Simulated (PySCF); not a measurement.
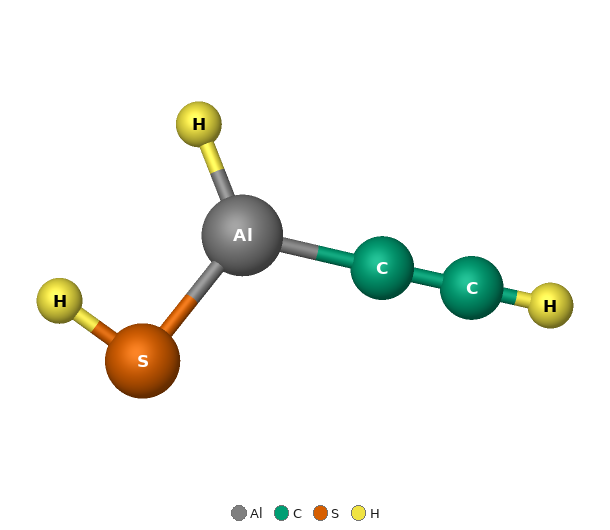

Computed geometry: PBE0-D4/def2-TZVP optimisation. No frequency run is at hand to confirm it as a minimum. Level of theory: RKS PBE-D4/def2-TZVPP, density fitting (PySCF 2.14.0).

What does the calculation give?

The species is C₂H₃AlS.
- dispersion correction: −13.6 kJ/mol

The PBE-D4/def2-TZVPP run behind this (7 atoms in its input) took 9.1 s of wall time on 2 threads of Intel Xeon 6975P-C. The host was shared with other jobs, which can slow a run.
